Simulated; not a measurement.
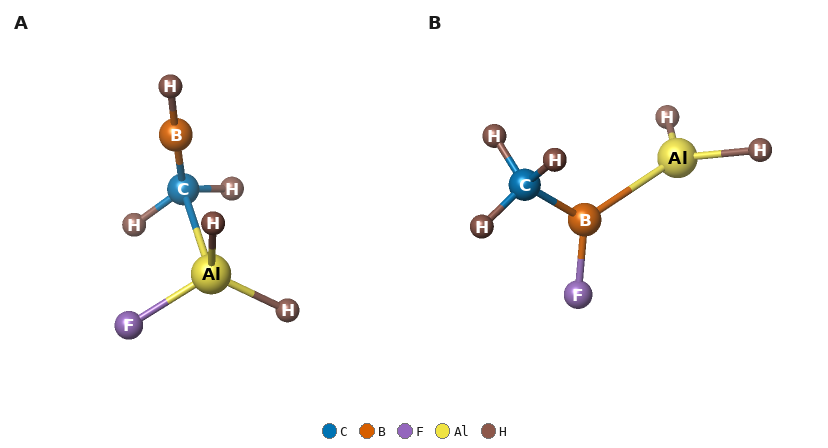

2 stationary structures of one formula. Geometries: PBE-D4/def2-SVP. Electronic energies: PBE-D4/def2-SVP, without zero-point energy. No frequency run is at hand to confirm each as a minimum. Each is one conformer, not always the lowest.

Rank them by energy, lowest first.

B is lowest; A lies 18.3 kcal/mol above it.

Of two timed runs behind this (inputs of 9 atoms), the shorter took 73 s of wall time and the longer 82 s, on 2 threads of Arm Neoverse V2. The hosts were shared with other jobs. The program was a development build.
